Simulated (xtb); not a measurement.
## Run report: C$_{4}$H$_{5}$B, geometry relaxation (part 1 of 4)

- system: C$_{4}$H$_{5}$B, SMILES BC=C=C=C
- method: GFN2-xTB, ALPB solvent cs2 (xtb 6.7.1)

The geometry was optimised with GFN2-xTB.

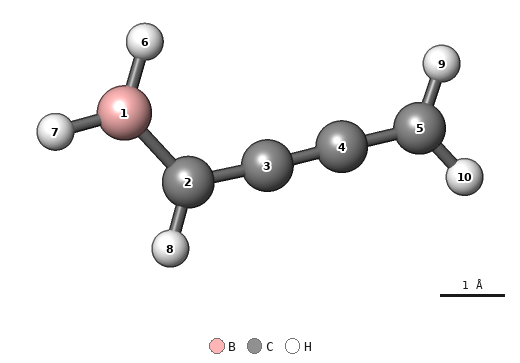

Figure 1. The starting structure (ball-and-stick view, seen at a tilt; atoms are numbered from 1 in the order of the input).

### Input file (coord)
```
$coord
     -2.327726845792     -3.589723746339      0.886016990792  b
     -0.011451740315     -2.021553419080      1.641170447454  c
      0.643357259129      0.092785552719      0.472714990075  c
      1.186842492571      2.086805662163     -0.694908987809  c
      1.790175352380      4.172005057120     -1.892069385020  c
     -3.606825767767     -2.927677095838     -0.790566924237  h
     -2.807396028005     -5.439671136042      1.999065678197  h
      1.191056581829     -2.607557490326      3.198720513893  h
      0.677391226633      4.862926722806     -3.454400458555  h
      3.421840477427      5.275075990587     -1.360073686416  h
$end
```

### File detailed.inp
```
$thermo
   sthr=25
$end
```

Run on 1 thread of Intel Xeon (Granite Rapids), 64 GiB of memory available, shared host.

Command:
```bash
xtb coord --ohess tight --gfn 2 --dipole --cma --alpb cs2 bar1M -I detailed.inp > run.log 2> xtb.err
```

### Output
```
* xtb version 6.7.1
   ID    Z sym.   atoms
    1    5 b      1
    2    6 c      2-5
    3    1 h      6-10

           -------------------------------------------------
          |                Calculation Setup                |
           -------------------------------------------------

          program call               : xtb coord --ohess tight --gfn 2 --dipole --cma --alpb cs2 bar1M -I detailed.inp
          coordinate file            : coord
          omp threads                :                     1

           -------------------------------------------------
          |                 G F N 2 - x T B                 |
           -------------------------------------------------

      * Hamiltonian:
        H0-scaling (s, p, d)           1.850000    2.230000    2.230000
        zeta-weighting                 0.500000
      * Dispersion:
        s8                             2.700000
        a1                             0.520000
        a2                             5.000000
        s9                             5.000000
      * Repulsion:
        kExp                           1.500000    1.000000
        rExp                           1.000000
      * Coulomb:
        alpha                          2.000000
        third order                    shell-resolved
        anisotropic                    true
        a3                             3.000000
        a5                             4.000000
        cn-shift                       1.200000
        cn-exp                         4.000000
        max-rad                        5.000000

      * Solvation model:               ALPB
        Solvent                        cs2
        Parameter file                 internal GFN2-xTB/ALPB
        Dielectric constant                2.6400E+00
        Reference state                gsolv [1 bar gas/1 M solution]
        Free energy shift                  8.0117E-03 Eh       5.0274E+00 kcal/mol
        Temperature                        2.9815E+02 K
        Density                            1.2600E+00 kg/L
        Solvent mass                       7.6140E+01 g/mol
        Interaction kernel             P16
        Born radius scaling (c1)           1.3548E+00
        Born radii integrator          GBOBC
        Born offset                        0.0000E+00 a0       0.0000E+00 AA
        H-bond correction              false
        Ion screening                  false
        Surface tension                    1.0000E-05 Eh       1.5569E+01 dyn/cm
        Grid points                               230 per atom

          ...................................................
          :                      SETUP                      :
          :.................................................:
          :  # basis functions                  25          :
          :  # atomic orbitals                  25          :
          :  # shells                           15          :
          :  # electrons                        24          :
          :  max. iterations                   250          :
          :  Hamiltonian                  GFN2-xTB          :
          :  restarted?                      false          :
          :  GBSA solvation                   true          :
          :  PC potential                    false          :
          :  electronic temp.          300.0000000     K    :
          :  accuracy                    1.0000000          :
          :  -> integral cutoff          0.2500000E+02      :
          :  -> integral neglect         0.1000000E-07      :
          :  -> SCF convergence          0.1000000E-05 Eh   :
          :  -> wf. convergence          0.1000000E-03 e    :
          :  Broyden damping             0.4000000          :
          :  net charge                          0          :
          :  unpaired electrons                  0          :
          ...................................................

 iter      E             dE          RMSdq      gap      omega  full diag
   1    -12.3969687 -0.123970E+02  0.106E+01    2.58       0.0  T
   2    -12.4769582 -0.799896E-01  0.695E+00    1.80       1.0  T
   3    -12.4445220  0.324362E-01  0.286E+00    2.22       1.0  T
   4    -12.4951424 -0.506203E-01  0.150E+00    2.31       1.0  T
   5    -12.5043652 -0.922285E-02  0.845E-01    2.30       1.0  T
   6    -12.5052527 -0.887500E-03  0.334E-01    2.32       1.0  T
   7    -12.5059596 -0.706852E-03  0.151E-01    2.27       1.0  T
   8    -12.5061213 -0.161754E-03  0.808E-02    2.28       1.0  T
   9    -12.5061306 -0.927403E-05  0.171E-02    2.28       1.8  T
  10    -12.5061305  0.128022E-06  0.171E-02    2.28       1.8  T
  11    -12.5061311 -0.632936E-06  0.275E-03    2.28      11.5  T
  12    -12.5061312 -0.364086E-07  0.778E-04    2.28      40.7  T
  13    -12.5061312 -0.193273E-08  0.977E-05    2.28     323.8  T

   *** convergence criteria satisfied after 13 iterations ***

         #    Occupation            Energy/Eh            Energy/eV
      -------------------------------------------------------------
         1        2.0000           -0.6259881             -17.0340
       ...           ...                  ...                  ...
         6        2.0000           -0.4928464             -13.4110
         7        2.0000           -0.4813443             -13.0980
         8        2.0000           -0.4643617             -12.6359
         9        2.0000           -0.4405642             -11.9884
        10        2.0000           -0.4162977             -11.3280
        11        2.0000           -0.3927466             -10.6872
        12        2.0000           -0.3801183             -10.3435 (HOMO)
        13                         -0.2964093              -8.0657 (LUMO)
        14                         -0.1989040              -5.4125
        15                         -0.1708016              -4.6477
        16                         -0.0705184              -1.9189
        17                          0.1063449               2.8938
       ...                                ...                  ...
        25                          1.3738487              37.3843
      -------------------------------------------------------------
                  HL-Gap            0.0837090 Eh            2.2778 eV
             Fermi-level           -0.3382638 Eh           -9.2046 eV

 SCC (total)                   0 d,  0 h,  0 min,  0.003 sec
 SCC setup                      ...        0 min,  0.000 sec (  4.948%)
 Dispersion                     ...        0 min,  0.000 sec (  1.038%)
 classical contributions        ...        0 min,  0.000 sec (  0.243%)
 integral evaluation            ...        0 min,  0.000 sec ( 11.990%)
 iterations                     ...        0 min,  0.002 sec ( 55.903%)
 molecular gradient             ...        0 min,  0.001 sec ( 24.557%)
 printout                       ...        0 min,  0.000 sec (  1.131%)

         :::::::::::::::::::::::::::::::::::::::::::::::::::::
         ::                     SUMMARY                     ::
         :::::::::::::::::::::::::::::::::::::::::::::::::::::
         :: total energy             -12.227465195379 Eh    ::
         :: total w/o Gsasa/hb       -12.222612191395 Eh    ::
         :: gradient norm              0.001437387920 Eh/a0 ::
         :: HOMO-LUMO gap              2.277836676204 eV    ::
         ::.................................................::
         :: SCC energy               -12.506136338125 Eh    ::
         :: -> isotropic ES            0.020013838515 Eh    ::
         :: -> anisotropic ES          0.003207281434 Eh    ::
         :: -> anisotropic XC          0.012680408384 Eh    ::
         :: -> dispersion             -0.004752336792 Eh    ::
         :: -> Gsolv                  -0.005160562996 Eh    ::
         ::    -> Gelec               -0.000307559012 Eh    ::
         ::    -> Gsasa               -0.012864718342 Eh    ::
         ::    -> Ghb                  0.000000000000 Eh    ::
         ::    -> Gshift               0.008011714358 Eh    ::
         :: repulsion energy           0.278671142746 Eh    ::
         :: add. restraining           0.000000000000 Eh    ::
         :: total charge              -0.000000000000 e     ::
         :::::::::::::::::::::::::::::::::::::::::::::::::::::

      -----------------------------------------------------------
     |                   =====================                   |
     |                        A N C O P T                        |
     |                   =====================                   |
     |               Approximate Normal Coordinate               |
     |                Rational Function Optimizer                |
      -----------------------------------------------------------
      -----------------------------------------------------------
     |                   =====================                   |
     |                        A N C O P T                        |
     |                   =====================                   |
     |               Approximate Normal Coordinate               |
     |                Rational Function Optimizer                |
      -----------------------------------------------------------

          ...................................................
          :                      SETUP                      :
          :.................................................:
          :   optimization level             tight          :
          :   max. optcycles                   200          :
          :   ANC micro-cycles                  20          :
          :   degrees of freedom                24          :
          :.................................................:
          :   RF solver                   davidson          :
          :   write xtbopt.log                true          :
          :   linear?                        false          :
          :   energy convergence         0.1000000E-05 Eh   :
          :   grad. convergence          0.8000000E-03 Eh/α :
          :   maxmium RF displ.          1.0000000          :
          :   Hlow (freq-cutoff)         0.1000000E-01      :
          :   Hmax (freq-cutoff)         5.0000000          :
          :   S6 in model hess.         20.0000000          :
          ...................................................

generating ANC from exact Hessian ...
Using Lindh-Hessian (1995)
 Shifting diagonal of input Hessian by    9.7627340164312577E-003
 Lowest  eigenvalues of input Hessian
    0.000000    0.000000    0.000000    0.000000    0.000000    0.000000
    0.010000    0.010283    0.010491    0.011114    0.017802    0.018834
    0.023957    0.044011    0.048546    0.061067    0.082072    0.108065
 Highest eigenvalues
    0.884540    1.012785    1.301991    1.448431    1.720622    2.710033

........................................................................
.............................. CYCLE    1 ..............................
........................................................................

 iter      E             dE          RMSdq      gap      omega  full diag
   1    -12.5061312 -0.125061E+02  0.488E-05    2.28       0.0  T
   2    -12.5061312 -0.305178E-11  0.250E-05    2.28    1265.9  T
   3    -12.5061312  0.945022E-12  0.161E-05    2.28    1966.4  T
     SCC iter.                  ...        0 min,  0.001 sec
     gradient                   ...        0 min,  0.001 sec
 * total energy  :   -12.2274652 Eh     change       -0.4811262E-10 Eh
   gradient norm :     0.0014371 Eh/α   predicted     0.0000000E+00 (-100.00%)
   displ. norm   :     0.0231246 α      lambda       -0.9737959E-05
   maximum displ.:     0.0118106 α      in ANC's #4, #7, #10, ...

........................................................................
.............................. CYCLE    2 ..............................
........................................................................

 iter      E             dE          RMSdq      gap      omega  full diag
   1    -12.5046954 -0.125047E+02  0.672E-02    2.28       0.0  T
   2    -12.5046955 -0.680096E-07  0.411E-02    2.28       1.0  T
   3    -12.5046947  0.739435E-06  0.878E-03    2.28       3.6  T
   4    -12.5046956 -0.815251E-06  0.182E-03    2.28      17.3  T
   5    -12.5046956 -0.115937E-08  0.140E-03    2.28      22.6  T
   6    -12.5046956 -0.960546E-08  0.129E-04    2.28     245.5  T
   7    -12.5046956 -0.895923E-10  0.500E-05    2.28     631.9  T
     SCC iter.                  ...        0 min,  0.001 sec
     gradient                   ...        0 min,  0.001 sec
 * total energy  :   -12.2274609 Eh     change        0.4271807E-05 Eh
   gradient norm :     0.0012437 Eh/α   predicted    -0.4869719E-05 (-214.00%)
   displ. norm   :     0.0353656 α      lambda       -0.1997699E-04
   maximum displ.:     0.0252920 α      in ANC's #4, #2, #1, ...

........................................................................
.............................. CYCLE    3 ..............................
........................................................................

 iter      E             dE          RMSdq      gap      omega  full diag
   1    -12.5033191 -0.125033E+02  0.878E-02    2.28       0.0  T
   2    -12.5033192 -0.635813E-07  0.530E-02    2.28       1.0  T
   3    -12.5033182  0.953875E-06  0.979E-03    2.28       3.2  T
   4    -12.5033193 -0.103968E-05  0.174E-03    2.28      18.1  T
   5    -12.5033193 -0.100741E-07  0.109E-03    2.28      29.0  T
   6    -12.5033193 -0.373517E-08  0.133E-04    2.28     238.6  T
   7    -12.5033193 -0.918359E-10  0.484E-05    2.28     653.9  T
     SCC iter.                  ...        0 min,  0.001 sec
     gradient                   ...        0 min,  0.001 sec
 * total energy  :   -12.2274351 Eh     change        0.2579536E-04 Eh
   gradient norm :     0.0031285 Eh/α   predicted    -0.9992446E-05 (-138.74%)
   displ. norm   :     0.0295156 α      lambda       -0.5918427E-04
   maximum displ.:     0.0238658 α      in ANC's #7, #1, #3, ...

........................................................................
.............................. CYCLE    4 ..............................
........................................................................
```

Time and hardware: the xtb run behind this (10 atoms in its input) took 0.22 s on one thread of Intel Xeon 6975P-C (Granite Rapids). The machine was shared with other jobs, which can slow a run.
